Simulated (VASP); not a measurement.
# Electron bands of 1T-ZrS₂ bilayer, by element

1T-ZrS₂ bilayer; a = 3.642 Å in the plane. Computed with PBE in VASP (a plane-wave cutoff of 350 eV and 9 × 9 × 1 k-points). The size of the dots shows how much of each state lies on each element, as shares of the weight projected on atoms.

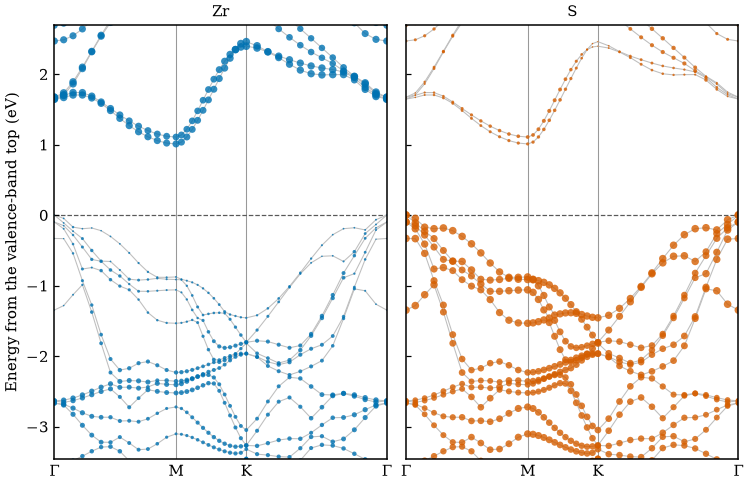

At the valence-band top, at Γ, 98 % of the weight lies on S and 2 % on Zr. At the conduction-band bottom, at M, 83 % of the weight lies on Zr and 17 % on S. On the lines shown, the highest filled state is at Γ, the lowest empty one at M. That makes an indirect gap of 1.01 eV. Vertical transitions start at 1.65 eV, at Γ. Gaps from PBE tend to fall short of measured ones, often by a third or more.

Run time: 57 s on 4 MPI ranks of AMD EPYC 7R43 (Zen 3), shared host (VASP, SCF and bands, PBE+D3(BJ), ZrS2, 6 atoms, k-mesh 9×9×1, cutoff 350 eV).
